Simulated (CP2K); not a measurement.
# BNH4 (SMILES BN) at PBE/TZV2P-MOLOPT-PBE-GTH (core potential)

Aim: the vertical ionisation energy of BNH4 at PBE/TZV2P-MOLOPT-PBE-GTH (core potential), from 2 runs. 

Program for the calculation: CP2K 2026.2.

1 further run of the same task is left out (set aside as unsound or not needed).

## (1) The structure to begin with

The species is BNH4 (6 atoms), meant as a singlet with charge 0. SMILES: `BN`. Geometry: relaxed at PBE0-D4/def2-TZVP.

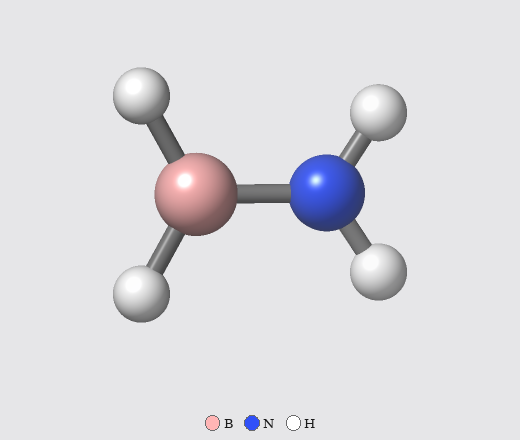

Viewed from a chosen angle; boron pink, nitrogen blue, hydrogen white.

## (2) The energy at PBE/TZV2P-MOLOPT-PBE-GTH (core potential)

File gas.inp:

```
&GLOBAL
  PROJECT_NAME gas
  RUN_TYPE ENERGY
  PRINT_LEVEL MEDIUM
&END
&FORCE_EVAL
  METHOD QS
  &DFT
    BASIS_SET_FILE_NAME BASIS_MOLOPT_UZH
    POTENTIAL_FILE_NAME POTENTIAL_UZH
    CHARGE 0
    MULTIPLICITY 1
    # Quickstep
    &QS
      METHOD GPW
      EPS_DEFAULT 1.0E-10
    &END
    &MGRID
      CUTOFF 400
      REL_CUTOFF 50
      NGRIDS 4
    &END
    # cluster boundary conditions
    &POISSON
      PERIODIC NONE
      POISSON_SOLVER MULTIPOLE
    &END
    # SCF settings
    &SCF
      SCF_GUESS ATOMIC
      EPS_SCF 1.0E-06
      MAX_SCF 80
      ADDED_MOS 10
      &DIAGONALIZATION
        ALGORITHM STANDARD
      &END
      &MIXING
        METHOD DIRECT_P_MIXING
        ALPHA 0.4
      &END
    &END
    # functional
    &XC
      &XC_FUNCTIONAL PBE
      &END
    &END
    # extra output
    &PRINT
      &MOMENTS
        PERIODIC F
        REFERENCE COM
        MAX_MOMENT 1
      &END
      &MO ON
        ENERGIES T
        OCCUPATION_NUMBERS T
        NDIGITS 6
        &EACH
          QS_SCF 0
        &END
        ADD_LAST NUMERIC
      &END
      &HIRSHFELD OFF
      &END
    &END
  &END
  # atoms, cell and kinds
  &SUBSYS
    &CELL
      ABC [angstrom] 8.3 9.7 8.9
      PERIODIC NONE
    &END
    &COORD
      B     -0.128200    -0.679600    -0.025600
      N      0.146100     0.677400     0.010800
      H      0.225800    -1.368000     0.887500
      H     -0.712000    -1.128700    -0.969200
      H     -0.121600     1.313700    -0.720800
      H      0.632000     1.121400     0.771300
    &END
    &TOPOLOGY
      &CENTER_COORDINATES
      &END
    &END
    &KIND B
      BASIS_SET TZV2P-MOLOPT-PBE-GTH-q3
      POTENTIAL GTH-PBE-q3
    &END
    &KIND N
      BASIS_SET TZV2P-MOLOPT-PBE-GTH-q5
      POTENTIAL GTH-PBE-q5
    &END
    &KIND H
      BASIS_SET TZV2P-MOLOPT-PBE-GTH-q1
      POTENTIAL GTH-PBE-q1
    &END
  &END
&END
```

The run is started by

```console
$ OMP_NUM_THREADS=1 cp2k.psmp -i gas.inp > gas.out 2>&1
```

The program printed:

```text
CP2K| version string:                                       CP2K version 2026.2
 CP2K| Input file name                                                   gas.inp

 GLOBAL| Basis set file name                                    BASIS_MOLOPT_UZH
 GLOBAL| Potential file name                                       POTENTIAL_UZH
 GLOBAL| Coordinate file name                                      __STD_INPUT__
 GLOBAL| Method name                                                        CP2K
 GLOBAL| Project name                                                        gas
 GLOBAL| Run type                                                         ENERGY
 GLOBAL| FFT library                                                       FFTW3
 GLOBAL| Diagonalization library                                       ScaLAPACK
 GLOBAL| Global print level                                               MEDIUM
 GLOBAL| Total number of message passing processes                             1
 GLOBAL| Number of threads for this process                                    1
 GLOBAL| CPU model name                                                  UNKNOWN

 CELL| Volume [angstrom^3]:                                           716.539000
 CELL| Vector a [angstrom]:       8.300     0.000     0.000   |a| =     8.300000
 CELL| Vector b [angstrom]:       0.000     9.700     0.000   |b| =     9.700000
 CELL| Vector c [angstrom]:       0.000     0.000     8.900   |c| =     8.900000
 CELL| Angle (b,c), alpha [degree]:                                    90.000000
 CELL| Angle (a,c), beta  [degree]:                                    90.000000
 CELL| Angle (a,b), gamma [degree]:                                    90.000000
 CELL| Numerically orthorhombic:                                             YES
 CELL| Periodicity                                                          NONE

 GENERATE|  Preliminary Number of Bonds generated:                             0
 GENERATE|  Achieved consistency in connectivity generation.

 PW_GRID| Information for grid number                                          1
 PW_GRID| Cutoff [a.u.]                                                     33.8
 PW_GRID| spherical cutoff:                                                   NO
 PW_GRID|   Bounds   1              0      49                Points:          50
 PW_GRID|   Bounds   2              0      49                Points:          50
 PW_GRID|   Bounds   3              0      49                Points:          50
 PW_GRID| Volume element (a.u.^3)  0.3868E-01     Volume (a.u.^3)      4835.4449
 PW_GRID| Grid span                                                    HALFSPACE

 DFT| Spin restricted Kohn-Sham (RKS) calculation                            RKS
 DFT| Multiplicity                                                             1
 DFT| Number of spin states                                                    1
 DFT| Charge                                                                   0
 DFT| Self-interaction correction (SIC)                                       NO
 DFT| Cutoffs: density                                              1.000000E-10
 DFT|          gradient                                             1.000000E-10
 DFT|          tau                                                  1.000000E-10
 DFT|          cutoff_smoothing_range                               0.000000E+00
 DFT| XC density smoothing                                                  NONE
 DFT| XC derivatives                                                          PW

 FUNCTIONAL| PBE:

 QS| Method:                                                                 GPW
 QS| Density plane wave grid type                        NON-SPHERICAL FULLSPACE
 QS| Number of grid levels:                                                    4
 QS| Density cutoff [a.u.]:                                                200.0
 QS| Multi grid cutoff [a.u.]: 1) grid level                               200.0
 QS|                           2) grid level                                66.7
 QS|                           3) grid level                                22.2
 QS|                           4) grid level                                 7.4
 QS| Grid level progression factor:                                          3.0
 QS| Relative density cutoff [a.u.]:                                        25.0
 QS| Interaction thresholds: eps_pgf_orb:                                1.0E-05
 QS|                         eps_filter_matrix:                          0.0E+00
 QS|                         eps_core_charge:                            1.0E-12
 QS|                         eps_rho_gspace:                             1.0E-10
 QS|                         eps_rho_rspace:                             1.0E-10
 QS|                         eps_gvg_rspace:                             1.0E-05
 QS|                         eps_ppl:                                    1.0E-02
 QS|                         eps_ppnl:                                   1.0E-07

 ATOMIC KIND INFORMATION

  1. Atomic kind: B                                     Number of atoms:       1

     Orbital Basis Set                                   TZV2P-MOLOPT-PBE-GTH-q3

       Number of orbital shell sets:                                           1
       Number of orbital shells:                                               9
       Number of primitive Cartesian functions:                                5
[... 129 lines left out ...]
  Step     Update method      Time    Convergence         Total energy    Change
[... 1 line left out ...]
  Decoupling Energy:                                              -0.0000026189
[... 1 line left out ...]
  Decoupling Energy:                                               0.0000238044
[... 1 line left out ...]
  Decoupling Energy:                                               0.0001022841
[... 1 line left out ...]
  Decoupling Energy:                                               0.0001174987
[... 1 line left out ...]
  Decoupling Energy:                                               0.0001325591
[... 1 line left out ...]
  Decoupling Energy:                                               0.0001386853
[... 1 line left out ...]
  Decoupling Energy:                                               0.0001429440
[... 1 line left out ...]
  Decoupling Energy:                                               0.0001453482
[... 1 line left out ...]
  Decoupling Energy:                                               0.0001492639
[... 1 line left out ...]
  Decoupling Energy:                                               0.0001491421
[... 1 line left out ...]
  Decoupling Energy:                                               0.0001491794
[... 1 line left out ...]
  Decoupling Energy:                                               0.0001491747
[... 1 line left out ...]
  Decoupling Energy:                                               0.0001491729
[... 1 line left out ...]
  Decoupling Energy:                                               0.0001491744
[... 2 lines left out ...]
  *** SCF run converged in    14 steps ***

  Electronic density on regular grids:        -12.0000000000       -0.0000000000
  Core density on regular grids:               11.9999999989       -0.0000000011
  Total charge density on r-space grids:       -0.0000000011
  Total charge density g-space grids:          -0.0000000011

  Overlap energy of the core charge distribution:               0.00000460667232
  Self energy of the core charge distribution:                -36.52712645586966
  Core Hamiltonian energy:                                     11.42917968522537
  Hartree energy:                                              14.96315667897734
  Exchange-correlation energy:                                 -5.03856083344772

  Total energy:                                               -15.17334631844234

 MO| EIGENVALUES AND OCCUPATION NUMBERS
 MO|
 MO|  Index      Eigenvalue [a.u.]        Eigenvalue [eV]             Occupation
 MO|      1              -0.797073             -21.689472               2.000000
 MO|      2              -0.472574             -12.859392               2.000000
 MO|      3              -0.466854             -12.703742               2.000000
[... 12 lines of this table left out ...]
 MO|     16               0.165501               4.503504               0.000000
 MO| Sum:                                                              12.000000
 MO| E(Fermi):           -0.268419 a.u.         -7.304052 eV
 MO| Band gap:            0.242512 a.u.          6.599085 eV

 !-----------------------------------------------------------------------------!
                     Mulliken Population Analysis

 #  Atom  Element  Kind  Atomic population                           Net charge
       1     B        1          2.697173                              0.302827
       2     N        2          5.189939                             -0.189939
       3     H        3          1.042587                             -0.042587
       4     H        3          1.042540                             -0.042540
       5     H        3          1.013856                             -0.013856
       6     H        3          1.013905                             -0.013905
 # Total charge                             12.000000                  0.000000

 !-----------------------------------------------------------------------------!

 ELECTRIC/MAGNETIC MOMENTS
  Reference Point [Bohr]              7.96280900      9.35265159      8.47619676
  Charges
    Electronic=    -12.00000000    Core=    12.00000000    Total=     0.00000000
  Dipoles are based on the traditional operator.
  Dipole moment [Debye]
    X=  0.3964192E+00 Y=  0.1955915E+01 Z=  0.5160525E-01  Total=      1.9963501

 ENERGY| Total FORCE_EVAL ( QS ) energy [hartree]            -15.173346318442345

 MEMORY| Estimated peak process memory [MiB]                                 599

 -------------------------------------------------------------------------------
 ----                             MULTIGRID INFO                            ----
 -------------------------------------------------------------------------------
 count for grid        1:          29737          cutoff [a.u.]          200.00
 count for grid        2:          14541          cutoff [a.u.]           66.67
 count for grid        3:          10482          cutoff [a.u.]           22.22
 count for grid        4:           3815          cutoff [a.u.]            7.41
 total gridlevel count  :          58575

 -------------------------------------------------------------------------------
 -                                                                             -
 -                                T I M I N G                                  -
 -                                                                             -
 -------------------------------------------------------------------------------
 SUBROUTINE                       CALLS  ASD         SELF TIME        TOTAL TIME
                                MAXIMUM       AVERAGE  MAXIMUM  AVERAGE  MAXIMUM
 CP2K                                 1  1.0    0.039    0.039   12.161   12.161
 qs_energies                          1  2.0    0.000    0.000   11.843   11.843
 scf_env_do_scf                       1  3.0    0.000    0.000   11.602   11.602
 scf_env_do_scf_inner_loop           14  4.0    0.001    0.001   11.602   11.602
 qs_ks_update_qs_env                 14  5.0    0.000    0.000   10.008   10.008
 rebuild_ks_matrix                   14  6.0    0.000    0.000   10.008   10.008
 qs_ks_build_kohn_sham_matrix        14  7.0    0.002    0.002   10.007   10.007
 qs_vxc_create                       14  8.0    0.000    0.000    7.896    7.896
 xc_vxc_pw_create                    14  9.0    0.086    0.086    7.896    7.896
 fft_wrap_pw1pw2                    244 10.3    0.004    0.004    5.704    5.704
 fft_wrap_pw1pw2_200                157 11.8    0.042    0.042    5.507    5.507
 xc_rho_set_and_dset_create          14 10.0    0.060    0.060    5.362    5.362
 xc_functional_eval                  14 11.0    0.000    0.000    3.973    3.973
 pbe_lda_eval                        14 12.0    3.972    3.972    3.972    3.972
 fft3d_s                            245 12.2    3.358    3.358    3.368    3.368
 -------------------------------------------------------------------------------

 -------------------------------------------------------------------------------
```

It took 13 s on 1 thread of Arm Neoverse V1, shared host; peak memory 0.58 GiB.

(Continued in part 2 of 2.)
